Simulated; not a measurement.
## Metal on semiconductor: Si/CeO2/CoSi2

Wanted: barrier heights, local density of states and T(E) for Si/CeO2/CoSi2. The semiconductor is Si diamond(111), undoped, with its far face capped by hydrogen, and the metal is CoSi2 fluorite(111), with CeO2 fluorite(111) between them (whole trilayers). After relaxation the nearest pair at the metal is Si–O at 1.70 Å, along the normal. The common net has a side of 3.868 Å, which strains the semiconductor by +0.0 %, the layer between by +0.2 % and the metal by +2.1 %, against typed lattice constants near PBE's. The first steps treat the bulk crystals alone.

Program: an electronic-structure code. Level of theory: PBE DFT, plane waves, PAW files, in the first sound run; inputs show where later runs differ. Results are calculated unless marked as measured.

## (1) Starting point

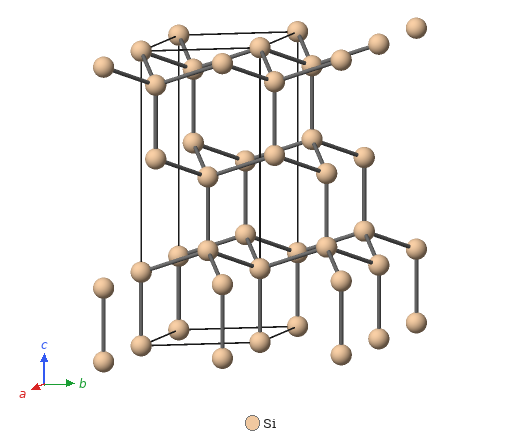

The starting structure, seen slightly off an axis (silicon light orange). 2×2×1 cells are drawn. Bonds to atoms that aren't drawn are left out. Some periodic images of atoms are drawn too.

## (2) Layer spacing of the electrode, 6 atoms, electrode Si diamond(111)

The electrode is held to the junction's net and relaxed along the normal; its spacing is used for the ideal lead layers.

Contents of input.yaml:

```yaml
crystal:
  lattice:
    - [3.868, 0.0, 0.0]
    - [-1.934, 3.3497862618, 0.0]
    - [0.0, 0.0, 9.474102032]
  atoms:
    - { symbol: Si, position: [0.0, 0.0, 0.0] }
    - { symbol: Si, position: [0.0, 0.0, 0.25] }
    - { symbol: Si, position: [0.3333333333, 0.6666666667, 0.3333333333] }
    - { symbol: Si, position: [0.3333333333, 0.6666666667, 0.5833333333] }
    - { symbol: Si, position: [0.6666666667, 0.3333333333, 0.6666666667] }
    - { symbol: Si, position: [0.6666666667, 0.3333333333, 0.9166666667] }
kpoints:
  mp_grid: { grid: [12, 12, 3] }
scf:
  occupations: { method: fermi_dirac, width: 0.1 }
  max_iter: 150
hamiltonian:
  xc: pbe
relax:
  f_tol: 0.01
  max_steps: 40
  cell: { fix: [a, b, angles] }
```

Launch:

```bash
$ dft run input.yaml --threads 8 --pin off --max-ram 24576MiB --backend cpu --events-out ev --progress --plain --runs-dir out
```

Numbers of over 12 decimals in the logs are rounded to 6 here.

The log of the run:

```text
Engine: dft, aarch64-unknown-linux-gnu
Pseudopotentials: kind: paw
Pseudopotential: Si, paw, valence charge 4, recommended cutoff 420 eV (normal), Si.paw
Functional definition: PBE
  parameter kappa = 0.804
  parameter beta = 0.066725
  exchange = pbe_x(kappa = kappa, mu = beta*pi^2/3)
  correlation = pbe_c(beta = beta)
Crystal: 6 atoms, lattice volume = 122.756 Å³
Basis set: ecut = 420 eV, 2431 PW (Γ), exchange–correlation on 54×54×128 points (8 copies of the dense FFT grid, shifted against one another)
Bands: 18, of which v1, the nominal top of the filled ones, is band 12 counted from 1 (11 counted from 0)
Symmetry: 36 space group operations
Space group: R-3m (ITA 166), of the structure as read, at distance tolerance 5.0e-5 Å
k-points: 50 of 432
Non-local potential: Si, projectors of the file, l = 0: 2, l = 1: 2, l = 2: 2
PAW form: soft (Blöchl's): semilocal exchange-correlation on the pseudo side does not see the compensation charge
PAW one-centre angular grid: Si, 110 points (default); XC on 64 Gauss nodes
Initial density: superposition of atomic densities (neutral atoms: chi_scale 0, normalization atom), corrected by the library's trained network
Initial wavefunctions: pseudopotential atomic-orbital guess
Functional: x = pbe(κ = 0.804, μ = 0.219515), c = pbe(β = 0.066725)
SCF iter   1: F=—  HF=-3814.860064 eV  |F-HF|=—  |Δ(HF+E_count)|=         —  Δρ=1.29e-3  dr2=1.36e-3  ethr=1.77e-3  ⟨swp⟩=6.6  Hψ=5602  notcnv=0
preconditioner: auto → Resta (q_TF=auto, 2.079 Å⁻¹)  ε∞=5.4  [insulator: Δε(μ)=0.737 eV  Ē_g=7.830 eV  σ=0.100 eV  W_gap=0.95  n_scr=24 (ndim 8)  ℏωp=16.4 eV  f_vac=0.000  D(μ)=0.04/eV (n_scr^D=0)  ε∞_Penn≈5.4]
SCF iter   2: F=—  HF=-3814.861012 eV  |F-HF|=—  |Δ(HF+E_count)|=   9.48e-4  Δρ=6.96e-4  dr2=4.14e-4  ethr=5.68e-6  ⟨swp⟩=2.3  Hψ=1814  notcnv=0
SCF iter   3: F=—  HF=-3814.861168 eV  |F-HF|=—  |Δ(HF+E_count)|=   1.56e-4  Δρ=8.37e-5  dr2=1.12e-5  ethr=1.73e-6  ⟨swp⟩=2.0  Hψ=1500  notcnv=0
SCF iter   4: F=—  HF=-3814.861179 eV  |F-HF|=—  |Δ(HF+E_count)|=   1.05e-5  Δρ=2.15e-5  dr2=9.43e-7  ethr=4.66e-8  ⟨swp⟩=2.0  Hψ=1500  notcnv=0
iter 5 did not close the SCF: its close was put off for the readings that it lacked (scf_convergence_deferred on its scf_iter line)
SCF iter   5: F=-3814.861179 eV  HF=-3814.861179 eV  |F-HF|=2.62e-8  |Δ(HF+E_count)|=   9.27e-7  Δρ=4.84e-6  dr2=1.59e-8  ethr=3.93e-9  ⟨swp⟩=2.0  Hψ=1496  notcnv=0
SCF iter   6: F=-3814.861179 eV  HF=-3814.861179 eV  |F-HF|=8.64e-11  |Δ(HF+E_count)|=   3.07e-8  Δρ=1.61e-6  dr2=2.12e-9  ethr=6.62e-11  ⟨swp⟩=2.1  Hψ=3021  notcnv=0
SCF 1 converged in 6 iterations: F = -3814.861179 eV  dr2 = 2.12e-9
  greatest PAW one-centre occupation: 0.633 electrons in one spin orbital (limit 2), on the Si atom at site 5 (counted from 0), in its partial waves of l = 0
relax step   1: F+E_penalty+E_count = -3814.86117947 eV  Δ(F+E_penalty+E_count) = +0.000e0 eV  max|allowed force component| = 7.205e-4 eV/Å  Δτ_max = 0.0000 Å  P = +0.003 GPa  Ω = 122.756 Å³  fix = [a, b, alpha, beta, gamma]  reactions: a +0.005, b +0.005 GPa  (6 SCF iters, dr2 threshold 1.00e-7 eV, accepted)
Initial density: handed on by an earlier stage of this run
Initial wavefunctions: pseudopotential atomic-orbital guess (no wavefunctions were taken with the density)
iter 1 solved again at ethr=5.58e-8 eV; its pass at ethr=3.10e-3 eV (dr2=1.34e-5 eV) is discarded
SCF iter   1: F=—  HF=-3814.861178 eV  |F-HF|=—  |Δ(HF+E_count)|=         —  Δρ=1.44e-6  dr2=1.24e-9  ethr=5.58e-8  ⟨swp⟩=3.2  Hψ=8277  notcnv=0
eigensolver tolerance schedule: the retry pair's looser diagonalisation over-reported the residual by 10795.03 of it (diagonalisation noise at 0.24 of the residual, at the tolerance the schedule requests for it); recorded, not acted on — ethr = c·dr2/N_el stays at c = 1.0e-1
preconditioner: auto → Resta (q_TF=auto, 2.079 Å⁻¹)  ε∞=5.4  [insulator: Δε(μ)=0.739 eV  Ē_g=7.831 eV  σ=0.100 eV  W_gap=0.95  n_scr=24 (ndim 8)  ℏωp=16.4 eV  f_vac=0.000  D(μ)=0.04/eV (n_scr^D=0)  ε∞_Penn≈5.4]
SCF iter   2: F=—  HF=-3814.861179 eV  |F-HF|=—  |Δ(HF+E_count)|=   1.73e-6  Δρ=1.12e-6  dr2=1.09e-9  ethr=5.17e-12  ⟨swp⟩=3.2  Hψ=2074  notcnv=0
SCF iter   3: F=—  HF=-3814.861179 eV  |F-HF|=—  |Δ(HF+E_count)|=  1.06e-10  Δρ=4.08e-7  dr2=1.47e-10  ethr=4.54e-12  ⟨swp⟩=2.0  Hψ=1247  notcnv=0
SCF iter   4: F=-3814.861179 eV  HF=-3814.861179 eV  |F-HF|=1.36e-12  |Δ(HF+E_count)|=  3.59e-11  Δρ=1.71e-8  dr2=1.73e-13  ethr=1.00e-12  ⟨swp⟩=4.0  Hψ=2907  notcnv=0
SCF 2 converged in 4 iterations: F = -3814.861179 eV  dr2 = 1.73e-13
relax step   2: F+E_penalty+E_count = -3814.86117947 eV  Δ(F+E_penalty+E_count) = -2.924e-10 eV  max|allowed force component| = 7.204e-4 eV/Å  Δτ_max = 0.0000 Å  P = +0.003 GPa  Ω = 122.756 Å³  fix = [a, b, alpha, beta, gamma]  reactions: a +0.005, b +0.005 GPa  stress off target by 1.20e-3 GPa on what of the cell is left free  SCF on the basis re-selected at this cell (its energy is not comparable with the rows above)  (4 SCF iters)
basis re-selected at this cell: Δ(F+E_penalty+E_count) = -2.924e-10 eV, ΔP = +0.000 GPa vs the last step (what re-selecting the basis moved, of the pressure what is left beyond the Pulay correction that the steps carried, after the strain that the cell walked since its last selection, with what the two solves' SCF thresholds leave and, on support functions, any second-order correction that the steps lacked; it is no  [...]
SCF converged after 4 iterations
Free energy (F): -3814.861179 eV
Harris-Foulkes:  -3814.861179 eV  (|F-HF|=1.36e-12)
Internal energy: -3814.858964 eV  (E = F + TS)
E sigma→0 (E₀):  -3814.860071 eV
Entropy (-TS):   -0.002216 eV (-0.369 meV/atom)
Fermi energy:    6.322458 eV
--- Per-component energies (eV) ---
  E_band       = 24.043848
  E_kinetic    = 240.400167
  E_local      = -168.417913  (includes V_loc(G=0)·N_el)
  E_nonlocal   = 155.251767
  E_hartree    = 45.515315
  E_xc         = -330.364243
  E_vxc        = -279.456073  (∫ρ·V_xc dr)
  E_paw        = -3076.584018  (= ΣΔE_a)
  E_vpaw       = -14.764767  (= ΣTr[D̂ρ^β])
  E_aug_tail   = 0.000038  (compensation charges beyond the density's cutoff)
  E_ewald      = -680.660077
  E_smearing   = -0.002216  (= −TS)
  E_closure    = 0.000000  (closes the sum)
  Σ components = -3814.861179   (vs F -3814.861179, Δ=0.00e0)
--- Forces (eV/Å), atoms counted from 1 ---
  atom   1  Si    -0.00000000     0.00000000    -0.00072036
  atom   2  Si     0.00000000    -0.00000000     0.00072036
  atom   3  Si     0.00000000     0.00000000    -0.00072036
  atom   4  Si     0.00000000    -0.00000000     0.00072036
  atom   5  Si    -0.00000000     0.00000000    -0.00072036
  atom   6  Si    -0.00000000    -0.00000000     0.00072036
  max |Σ_I F_I| component: 3.70e-17 eV/Å
--- Stress (GPa, compression-positive) ---
        0.004993      -0.000000       0.000000
        0.000000       0.004993       0.000000
        0.000000      -0.000000      -0.001198
  P = ⅓ Tr σ = 0.0029 GPa (0.029 kbar)
--- Relaxed structure (1 steps of the walk, 1 accepted, 1 SCFs on fresh bases) ---
  F+E_penalty+E_count = -3814.86117947 eV   max|allowed force component| = 7.204e-4 eV/Å   (the final SCF, on the basis selected at the relaxed cell)
  cell:  # Å, volume = 122.7557 Å³
    - [3.868000, 0.0, 0.0]
    - [-1.934000, 3.349786, 0.0]
    - [0.0, 0.0, 9.474102032]
  atoms:
    - { symbol: Si, position: [0.0, 0.0, 0.0] }
    - { symbol: Si, position: [0.0, 0.0, 0.250000] }
    - { symbol: Si, position: [0.333333, 0.666667, 0.333333] }
    - { symbol: Si, position: [0.333333, 0.666667, 0.583333] }
    - { symbol: Si, position: [0.666667, 0.333333, 0.666667] }
    - { symbol: Si, position: [0.666667, 0.333333, 0.916667] }
```

Run time: 1.7 s. Hardware: 8 threads of Arm Neoverse V2, shared host; peak memory 0.51 GiB; 12 s of CPU time.

Little changed from the start: no atom moved by 0.005 Å and no cell edge by 0.1 %.

Numbers from this step:

```
free energy  : -3814.8612 eV
Fermi energy : 6.322 eV
pressure     : 0.002930 GPa
```

## (3) Layer spacing of the electrode, 9 atoms, electrode CoSi2 fluorite(111)

System of this step: CoSi2. The structure is trigonal, space group R-3m (No. 166). The conventional cell has a = 3.868 Å, b = 3.868 Å, c = 9.150 Å, α = 90.00°, β = 90.00°, γ = 120.00°. Nearest to Si lie 4 Co at 2.29 to 2.36 Å. Nearest to Co lie 8 Si at 2.29 to 2.36 Å. Farther neighbours are not listed.

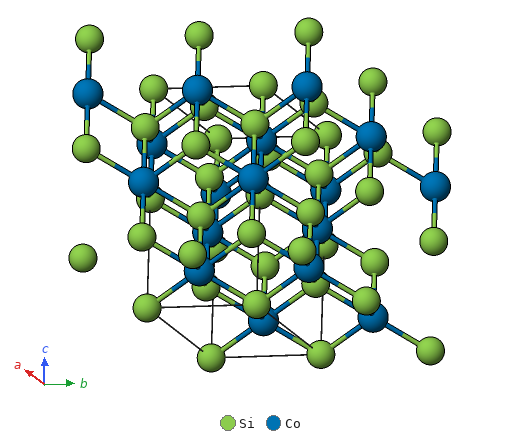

The cell of this step (silicon green, cobalt blue). Bonds to atoms that aren't drawn are left out. 2×2×1 cells are drawn. Some periodic images of atoms are drawn too.

The electrode is held to the junction's net and relaxed along the normal; its spacing is used for the ideal lead layers.

input.yaml, the sections that differ from step 2:

```yaml
crystal:
  lattice:
    - [3.868, 0.0, 0.0]
    - [-1.934, 3.3497862618, 0.0]
    - [0.0, 0.0, 9.150208531]
  atoms:
    - { symbol: Si, position: [0.0, 0.0, 0.0] }
    - { symbol: Co, position: [0.3333333333, 0.6666666667, 0.0833333333] }
    - { symbol: Si, position: [0.6666666667, 0.3333333333, 0.1666666667] }
    - { symbol: Si, position: [0.3333333333, 0.6666666667, 0.3333333333] }
    - { symbol: Co, position: [0.6666666667, 0.3333333333, 0.4166666667] }
    - { symbol: Si, position: [0.0, 0.0, 0.5] }
    - { symbol: Si, position: [0.6666666667, 0.3333333333, 0.6666666667] }
    - { symbol: Co, position: [0.0, 0.0, 0.75] }
    - { symbol: Si, position: [0.3333333333, 0.6666666667, 0.8333333333] }
# kpoints, scf, hamiltonian, relax: as in step 2
```

The log of the run:

```text
[...]
Crystal: 9 atoms, lattice volume = 118.559 Å³
Basis set: ecut = 420 eV, 2311 PW (Γ), exchange–correlation on 54×54×128 points (8 copies of the dense FFT grid, shifted against one another)
Bands: 47, of which v1, the nominal top of the filled ones, is band 38 counted from 1 (37 counted from 0)
Symmetry: 36 space group operations
[...]
k-points: 50 of 432
[...]
SCF iter   1: F=—  HF=-19197.470447 eV  |F-HF|=—  |Δ(HF+E_count)|=         —  Δρ=3.87e-3  dr2=1.89e-2  ethr=1.77e-3  ⟨swp⟩=7.5  Hψ=9926  notcnv=0  defer=10
[...]
SCF iter   8: F=-19197.470920 eV  HF=-19197.470920 eV  |F-HF|=8.91e-9  |Δ(HF+E_count)|=   1.78e-7  Δρ=5.11e-6  dr2=1.72e-8  ethr=1.33e-10  ⟨swp⟩=4.5  Hψ=7793  notcnv=0
SCF 1 converged in 8 iterations: F = -19197.470920 eV  dr2 = 1.72e-8
[...]
relax step   1: F+E_penalty+E_count = -19197.47092034 eV  Δ(F+E_penalty+E_count) = +0.000e0 eV  max|allowed force component| = 3.443e-1 eV/Å  Δτ_max = 0.0000 Å  P = -4.131 GPa  Ω = 118.559 Å³  fix = [a, b, alpha, beta, gamma]  reactions: a -7.587, b -7.587 GPa  (8 SCF iters, dr2 threshold 1.00e-7 eV, accepted)
Crystal: 9 atoms, lattice volume = 118.623 Å³
[...]
SCF iter   6: F=-19197.490106 eV  HF=-19197.490106 eV  |F-HF|=1.02e-9  |Δ(HF+E_count)|=   1.88e-9  Δρ=1.77e-6  dr2=4.23e-9  ethr=4.30e-11  ⟨swp⟩=1.5  Hψ=7015  notcnv=0
SCF 2 converged in 6 iterations: F = -19197.490106 eV  dr2 = 4.23e-9
relax step   2: F+E_penalty+E_count = -19197.49010634 eV  Δ(F+E_penalty+E_count) = -1.919e-2 eV  max|allowed force component| = 2.098e-1 eV/Å  Δτ_max = 0.0110 Å  P = -4.322 GPa  Ω = 118.623 Å³  energy of the carried Pulay correction = -2.713e-5 eV  fix = [a, b, alpha, beta, gamma]  reactions: a -7.272, b -7.272 GPa  (6 SCF iters, dr2 threshold 9.00e-7 eV, accepted)
Crystal: 9 atoms, lattice volume = 118.564 Å³
[...]
SCF iter   6: F=-19197.501669 eV  HF=-19197.501669 eV  |F-HF|=5.31e-10  |Δ(HF+E_count)|=   3.43e-9  Δρ=2.41e-6  dr2=6.82e-9  ethr=6.41e-11  ⟨swp⟩=1.9  Hψ=7000  notcnv=0
SCF 3 converged in 6 iterations: F = -19197.501669 eV  dr2 = 6.82e-9
relax step   3: F+E_penalty+E_count = -19197.50166873 eV  Δ(F+E_penalty+E_count) = -1.156e-2 eV  max|allowed force component| = 4.017e-3 eV/Å  Δτ_max = 0.0186 Å  P = -4.326 GPa  Ω = 118.564 Å³  energy of the carried Pulay correction = -2.147e-6 eV  fix = [a, b, alpha, beta, gamma]  reactions: a -6.617, b -6.617 GPa  (6 SCF iters, dr2 threshold 9.00e-7 eV, accepted)
[...]
relax step   4: F+E_penalty+E_count = -19197.50170314 eV  Δ(F+E_penalty+E_count) = -3.441e-5 eV  max|allowed force component| = 3.722e-4 eV/Å  Δτ_max = 0.0002 Å  P = -4.420 GPa  Ω = 118.633 Å³  energy of the carried Pulay correction = -3.124e-5 eV  fix = [a, b, alpha, beta, gamma]  reactions: a -6.654, b -6.654 GPa  (6 SCF iters, dr2 threshold 1.66e-7 eV, accepted)
[...]
relax step   5: F+E_penalty+E_count = -19197.50173778 eV  Δ(F+E_penalty+E_count) = -3.464e-5 eV  max|allowed force component| = 3.708e-4 eV/Å  Δτ_max = 0.0000 Å  P = -4.420 GPa  Ω = 118.633 Å³  fix = [a, b, alpha, beta, gamma]  reactions: a -6.655, b -6.655 GPa  stress off target by 5.12e-2 GPa on what of the cell is left free  SCF on the basis re-selected at this cell (its energy is not comparable with the rows above)  (8 SCF iters)
[...]
relax step   6: F+E_penalty+E_count = -19197.50173221 eV  Δ(F+E_penalty+E_count) = +5.576e-6 eV  max|allowed force component| = 1.300e-4 eV/Å  Δτ_max = 0.0001 Å  P = -4.446 GPa  Ω = 118.652 Å³  energy of the carried Pulay correction = -8.368e-6 eV  fix = [a, b, alpha, beta, gamma]  reactions: a -6.668, b -6.668 GPa  (6 SCF iters, dr2 threshold 6.55e-9 eV, accepted)
[...]
SCF iter   8: F=-19197.501742 eV  HF=-19197.501742 eV  |F-HF|=3.64e-12  |Δ(HF+E_count)|=  3.64e-12  Δρ=5.63e-9  dr2=1.54e-14  ethr=1.00e-12  ⟨swp⟩=1.0  Hψ=4900  notcnv=0
SCF 7 converged in 8 iterations: F = -19197.501742 eV  dr2 = 1.54e-14
relax step   7: F+E_penalty+E_count = -19197.50174206 eV  Δ(F+E_penalty+E_count) = -9.850e-6 eV  max|allowed force component| = 1.304e-4 eV/Å  Δτ_max = 0.0000 Å  P = -4.446 GPa  Ω = 118.652 Å³  fix = [a, b, alpha, beta, gamma]  reactions: a -6.668, b -6.668 GPa  stress off target by 2.48e-3 GPa on what of the cell is left free  SCF on the basis re-selected at this cell (its energy is not comparable with the rows above)  (8 SCF iters)
[...]
SCF converged after 8 iterations
Free energy (F): -19197.501742 eV
[...]
Internal energy: -19197.399586 eV  (E = F + TS)
E sigma→0 (E₀):  -19197.450664 eV
Entropy (-TS):   -0.102156 eV (-11.351 meV/atom)
Fermi energy:    12.410758 eV
[...]
--- Forces (eV/Å), atoms counted from 1 ---
  atom   1  Si     0.00000000    -0.00000000     0.00013041
  atom   2  Co     0.00000000    -0.00000000     0.00000000
  atom   3  Si    -0.00000000     0.00000000    -0.00013041
  atom   4  Si    -0.00000000    -0.00000000     0.00013041
  atom   5  Co    -0.00000000     0.00000000    -0.00000000
  atom   6  Si    -0.00000000     0.00000000    -0.00013041
  atom   7  Si     0.00000000    -0.00000000     0.00013041
  atom   8  Co     0.00000000    -0.00000000     0.00000000
  atom   9  Si     0.00000000     0.00000000    -0.00013041
  max |Σ_I F_I| component: 1.23e-17 eV/Å
--- Stress (GPa, compression-positive) ---
       -6.668029       0.000000       0.000000
        0.000000      -6.668029      -0.000000
       -0.000000      -0.000000      -0.002481
  P = ⅓ Tr σ = -4.4462 GPa (-44.462 kbar)
--- Relaxed structure (5 steps of the walk, 5 accepted, 2 SCFs on fresh bases) ---
[...]
cell:  # Å, volume = 118.6521 Å³
    - [3.868000, 0, 0]
    - [-1.934000, 3.349786, 0]
    - [0, 0, 9.157397]
  atoms:
    - { symbol: Si, position: [5.61565179779425e-19, 0, 0.00320728] }
    - { symbol: Co, position: [0.333333, 0.666667, 0.083333] }
    - { symbol: Si, position: [0.666667, 0.333333, 0.163459] }
    - { symbol: Si, position: [0.333333, 0.666667, 0.336541] }
    - { symbol: Co, position: [0.666667, 0.333333, 0.416667] }
    - { symbol: Si, position: [-5.615651797794254e-19, 0, 0.496793] }
    - { symbol: Si, position: [0.666667, 0.333333, 0.669874] }
    - { symbol: Co, position: [0, 0, 0.750000] }
    - { symbol: Si, position: [0.333333, 0.666667, 0.830126] }
```

It took 14 s on 8 threads; peak memory 0.73 GiB.

This run has no spin polarisation, although Co can carry a moment.

The steps of the relaxation:

| step | energy less that of the first step (eV) | largest force component (eV/Å) | pressure (GPa) | volume (Å³) |
| --- | --- | --- | --- | --- |
| 1 | 0.0000 | 0.3443 | -4.13 | 118.56 |
| 2 | -0.0192 | 0.2098 | -4.32 | 118.62 |
| 3 | -0.0307 | 0.0040 | -4.33 | 118.56 |
| 4 | -0.0308 | 0.0004 | -4.42 | 118.63 |
| 5* | -0.0308 | 0.0004 | -4.42 | 118.63 |
| 6 | -0.0308 | 0.0001 | -4.45 | 118.65 |
| 7* | -0.0308 | 0.0001 | -4.45 | 118.65 |

Relaxation steps marked * repeat the geometry before them on a plane-wave basis chosen anew for their cell, so energy and pressure can jump there.

Forces are held to the 36 operations that the run works with; a distortion that breaks them can't arise in this run.

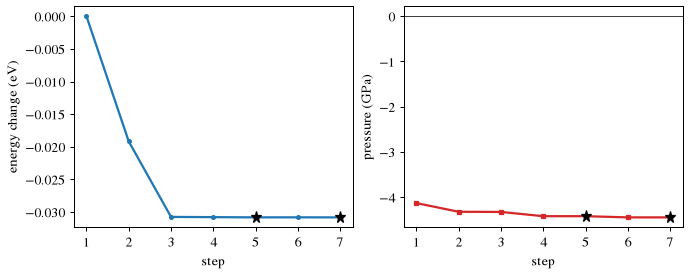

Energy and pressure along the relaxation. Stars mark steps on a basis chosen anew.

| conventional cell, symmetrised | before | after | change |
| --- | --- | --- | --- |
| a (Å) | 3.868 | 3.868 | -0.0 % |
| b (Å) | 3.868 | 3.868 | -0.0 % |
| c (Å) | 9.150 | 9.157 | +0.1 % |
| volume (Å³/atom) | 13.17 | 13.18 | +0.1 % |

The atoms that moved most (Å, as changes of fractional coordinates times the final cell):

| atom | dx | dy | dz | length |
| --- | --- | --- | --- | --- |
| Si6 | 0.000 | 0.000 | -0.029 | 0.029 |
| Si9 | 0.000 | 0.000 | -0.029 | 0.029 |
| Si3 | 0.000 | 0.000 | -0.029 | 0.029 |
| Si7 | 0.000 | 0.000 | 0.029 | 0.029 |
| Si1 | 0.000 | 0.000 | 0.029 | 0.029 |
| Si4 | 0.000 | 0.000 | 0.029 | 0.029 |

The relaxed structure:

```cif
data_structure
_symmetry_space_group_name_H-M 'P 1'
_symmetry_Int_Tables_number 1
_cell_length_a 3.8680
_cell_length_b 3.8680
_cell_length_c 9.1574
_cell_angle_alpha 90.000
_cell_angle_beta 90.000
_cell_angle_gamma 120.000
_cell_volume 118.65
loop_
_atom_site_label
_atom_site_type_symbol
_atom_site_fract_x
_atom_site_fract_y
_atom_site_fract_z
_atom_site_occupancy
Si1 Si 0.00000 0.00000 0.00321 1
Co2 Co 0.33333 0.66667 0.08333 1
Si3 Si 0.66667 0.33333 0.16346 1
Si4 Si 0.33333 0.66667 0.33654 1
Co5 Co 0.66667 0.33333 0.41667 1
Si6 Si 0.00000 0.00000 0.49679 1
Si7 Si 0.66667 0.33333 0.66987 1
Co8 Co 0.00000 0.00000 0.75000 1
Si9 Si 0.33333 0.66667 0.83013 1
```

This step gave:

| Quantity | Value |
| --- | --- |
| free energy | -19197.5017 eV |
| Fermi energy | 12.41 eV |
| pressure | -4.446 GPa |

The relaxation ends with a largest force component of 1.3e-4 eV/Å.

(Part 1 of 4 ends here.)

[Logs are printed without paths, hosts, clocks, repeated set-up lines and the standing remarks that a program may print on its own settings, such as how far it seeks lower states.]

[Hosts, paths, dates, database ids (printed as entryN), source tags and the programs' standing remarks are cut or masked in the printed files.]
